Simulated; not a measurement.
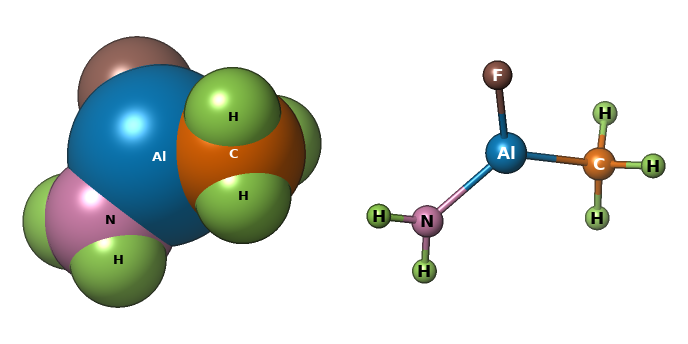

Both panels show the same species.

The geometry was computed by an optimisation with PBE0-D4/def2-TZVP.

Describe the molecule.

It has 9 atoms: 1 carbon, 5 hydrogen, 1 aluminium, 1 fluorine and 1 nitrogen (CH₅AlFN). This geometry has Cs symmetry. Coordination: 1 Al trigonal planar; 1 C tetrahedral; 1 N trigonal planar.

The PBE0-D4/def2-TZVP relaxation behind this (9 atoms in its input) needed 31 s of wall time on 4 threads of Intel Xeon at 2.7 GHz. The host was shared with other jobs. The program was a development build.
